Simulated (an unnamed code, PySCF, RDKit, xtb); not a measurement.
**C2H6O2: a search for the lowest isomer**

Only the formula C2H6O2 is given. Aim: find the structure of lowest free energy at 400 K, then its properties.

The funnel: GFN2-xTB relaxations, single points with a density functional, relaxations at B3LYP-D3(BJ)/def2-SVP, harmonic vibrations, and a last energy at a higher level. All values are calculated.

5 further runs of the same task are left out: 5 set aside as unsound or not needed.

## (1) Drawing up candidates

All bonding patterns within simple valence rules are listed by program: one Lewis structure each, at most two rings and one unusual centre or charged pair. O–O, O–halogen and N–halogen bonds and N–N–N chains are not drawn. That gives 3 candidates.

```csv
label,SMILES,spin
c443,CC(O)O,singlet
c655,OCCO,singlet
c966,COCO,singlet
```

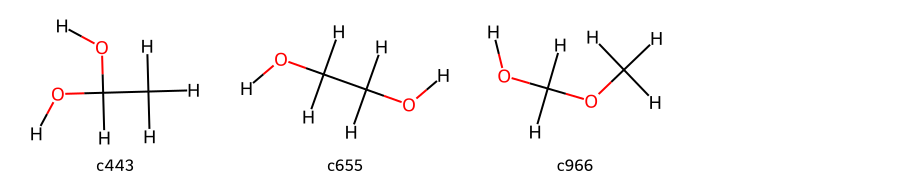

Structural formulas of the candidates.

Candidates are built by distance geometry, with a force field where one applies, in up to four conformers (letters a to d). 1 start with atoms placed at random is added, to find patterns that the rules miss.

**Question.** With final energies at CCSD(T)/def2-TZVP, which structure will this search put lowest in free energy, and by what margin?

| quantity | value |
| --- | --- |
| lowest structure found | CC(O)O, singlet, C1 |
| next finalist | OCCO, singlet, 11.9 kcal/mol higher in G |
| share at equilibrium, among the finalists | 100.0 % |
| harmonic wavenumbers, lowest and highest (B3LYP-D3(BJ)/def2-SVP) | 253 and 3804 cm⁻¹ |
| rotational constants, same geometry | 0.3107, 0.2892, 0.1705 cm⁻¹ |
| dipole moment (PBE0/def2-TZVPD) | 0.20 D |
| HOMO energy (PBE0/def2-TZVPD) | -8.21 eV |
| LUMO energy (PBE0/def2-TZVPD) | 0.14 eV |
| HOMO–LUMO gap (PBE0/def2-TZVPD) | 8.35 eV |
| lowest excitation (TD-B3LYP/def2-SVPD) | 7.11 eV (f = 0.033) |
| strongest of the states computed, same level | 8.66 eV (f = 0.037) |
| lowest triplet excitation, same level, Tamm-Dancoff | 6.86 eV |
| vertical ionisation energy | 10.60 eV |
| vertical electron affinity | -1.06 eV (unbound: the value depends on the basis) |
| vertical triplet less singlet | +6.94 eV |

`CC(O)O` comes out lowest. The margin of 11.9 kcal/mol over the next finalist is beyond the usual error of the last level; it says nothing of structures that weren't ranked. GFN2-xTB, HF/STO-3G, r2SCAN-D4/def2-SVP, B3LYP-D3(BJ)/def2-SVP, HF/def2-TZVP and MP2/def2-TZVP already put its bonding pattern lowest among the structures in one piece. The search is not exhaustive (a finite list of starts, one conformer a finalist), so a lower isomer can't be ruled out. Patterns outside the rules of the enumeration were met only by chance.
